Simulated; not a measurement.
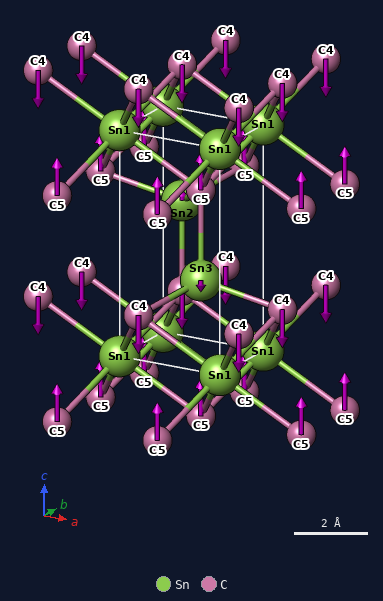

A relaxation of crystalline Sn3C2 (built on the A-type sesquioxide_164 type) (coarse preliminary run). The starting structure is drawn; purple arrows show the displacements (the part carried along by the change of the cell is left out), magnified 2 times.

The picture is a ball-and-stick view of the cell of the calculation, seen slightly off an axis.

Case: A-type sesquioxide type (P-3m1, No. 164).

The calculation used DFT PBE, scalar-relativistic, plane waves, PAW. Set-up: plane-wave cutoff 420 eV; k-point mesh 6 × 6 × 4; occupations gaussian; smearing width 0.1 eV; no spin polarisation; cell and atoms relaxed; force threshold 0.04 eV/Å; at most 70 steps.

Q: Which element moves most?

A: Carbon: up to 0.55 Å, against 0.17 Å for tin.

Q: What happened in the run?

A: The largest moves relative to the cell, 0.55 Å, are those of C4 and C5. C4 goes along −c. By element the largest moves are C 0.55 Å, Sn 0.17 Å. The volume changes by −6.3 %, with a = b 4.061 → 3.460 Å (−14.8 %), c 6.319 → 8.160 Å (+29.1 %). Some distances before and after: Sn2–C4 2.527 → 3.982 Å, Sn1–C4 2.810 → 2.470 Å, Sn2–C5 2.446 → 2.369 Å. Near contacts open: Sn2–C4 (2.53 → 3.98 Å), Sn3–C5 (2.53 → 3.98 Å). Bond angles that change, for instance: C4–Sn3–C4 112.3° → 93.8°, Sn3–C4–Sn3 112.3° → 93.8°. The space group stays P-3m1 (No. 164). The energy falls by 457 meV per atom in 13 accepted moves (15 points after the start). Largest force component: 1.3 eV/Å at the start, 0.015 eV/Å at the end. The pressure goes from 4.71 to 0.11 GPa. The SCF was repeated twice at an unchanged geometry on a basis and grid sized afresh for the cell, which shifted the energy by 25.4 meV per atom at most. Cost: 33 s on 1 thread of Intel(R) Xeon(R) 6975P-C (Granite Rapids), on a shared host, peak memory 0.44 GiB.
